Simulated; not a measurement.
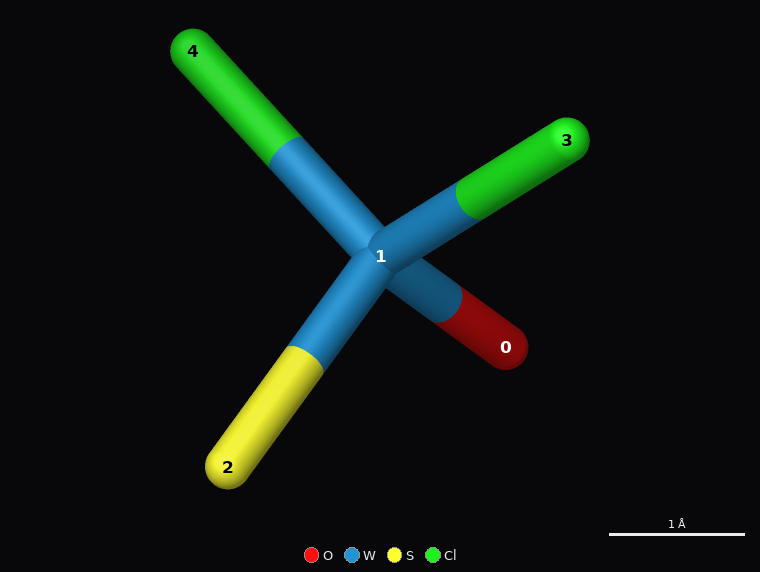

Starting geometry of the run. Atoms are numbered from 0, in the order of the input.

Input:

```yaml
crystal:
  periodic: [false, false, false]
  atoms:
    - {symbol: O, position_ang: [-0.469761, -0.421466, 1.641792]}
    - {symbol: W, position_ang: [-0.013796, -0.030891, 0.064945]}
    - {symbol: S, position_ang: [1.733502, -1.141200, -0.386199]}
    - {symbol: Cl, position_ang: [-1.660890, -0.643605, -1.335391]}
    - {symbol: Cl, position_ang: [0.460844, 2.163563, -0.026547]}
basis:
  gaussian: {orbitals: def2-SVP}
magnetization: {spin_polarized: true, initial_magnetization: 0}
hamiltonian: {xc: {name: BLYP}, dispersion: d3bj}
md: {timestep: 1 fs, n_steps: 30, ensemble: nvt_langevin, temperature: 300, initial_velocities: maxwell_boltzmann, friction: 0.01, seed: 160}
```

Command:

```sh
dft run in.yaml --threads 4 --pin off --events-out ev --progress --plain --max-ram 10444MiB
```

Result (its end):

```
mean field -39746.05260870 eV, -1460.6404925278 hartree, gradient 1.5e-5 eV, S^2 0.000000; 1 other end points of the search recorded, 0 dependent functions left out
the calculation of the forces begins
reference -39746.05298807 eV, -1460.6405064693 hartree; 36, 36 occupied and 64, 64 virtual orbitals, 1045 factors
md step    30: t =    30.00 fs  T =   206.6 K  F+E_penalty+E_count = -39746.54464732 eV  E_kin = 0.133502 eV  (36 SCF iters, 3 dispersion substeps)
Total energy: -39746.54502668 eV, -1460.6585885548 hartree
Atom 0 at    -0.593605    -0.464030     1.574326 Å, force    -0.416206    -0.481265     2.246610 eV/Å
Atom 1 at    -0.004679    -0.027189     0.064343 Å, force     0.707002     0.128161    -2.230506 eV/Å
Atom 2 at     1.837142    -1.173389    -0.295613 Å, force    -0.744542     0.409980     0.092017 eV/Å
Atom 3 at    -1.770146    -0.655469    -1.281837 Å, force     0.376495     0.019293    -0.150400 eV/Å
Atom 4 at     0.403931     2.234142     0.018854 Å, force     0.077251    -0.076169     0.042278 eV/Å
Dipole moment:    -0.071995     0.189247    -0.185299 e Å
```

The run converged.

Cost: the run behind this (5 atoms in its input) needed 1.9 min on 4 threads of Intel Xeon at 2.5 GHz. The host was shared with other jobs. The program was a development build.
